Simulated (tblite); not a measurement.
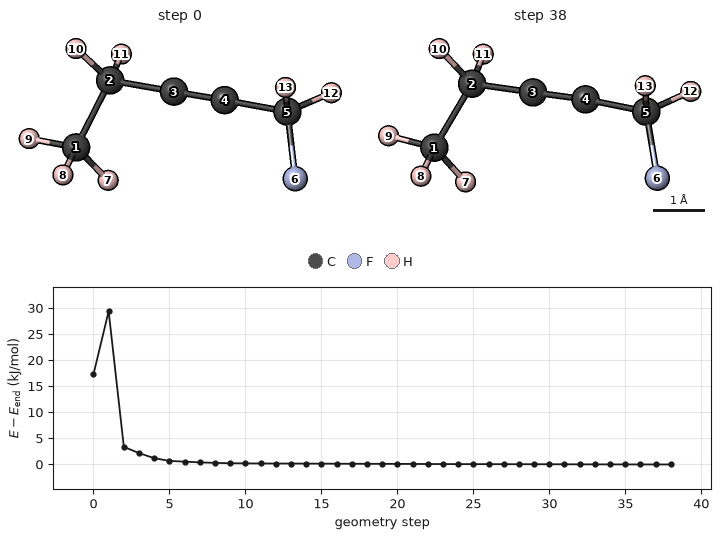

First and last geometry of a relaxation of C5H7F (charge +1, multiplicity 2), with the history of the run. The picture is a ball-and-stick view, seen at a tilt.

These are results of GFN2-xTB geometry optimisation, gas phase (tblite 0.8.0), not measurements. 

Read the history and describe the run.

Answer. It converged. Over 38 geometry steps the energy falls by 17.3 kJ/mol. C2 moves most after the best rigid fit: 0.078 Å. Largest moves by element: C 0.078 Å, H 0.064 Å, F 0.046 Å. Some distances before and after: C2–C3 1.480 → 1.415 Å, C4–C5 1.459 → 1.426 Å, C3–C4 1.195 → 1.220 Å, C2–H10 1.082 → 1.106 Å. Bond angles that change, for instance: H10–C2–H11 107.5° → 101.9°, C1–C2–C3 110.5° → 115.9°, C4–C5–F6 109.0° → 112.7°. Cost: 0.14 s on 1 thread of Arm Neoverse V2, with other jobs on the host.
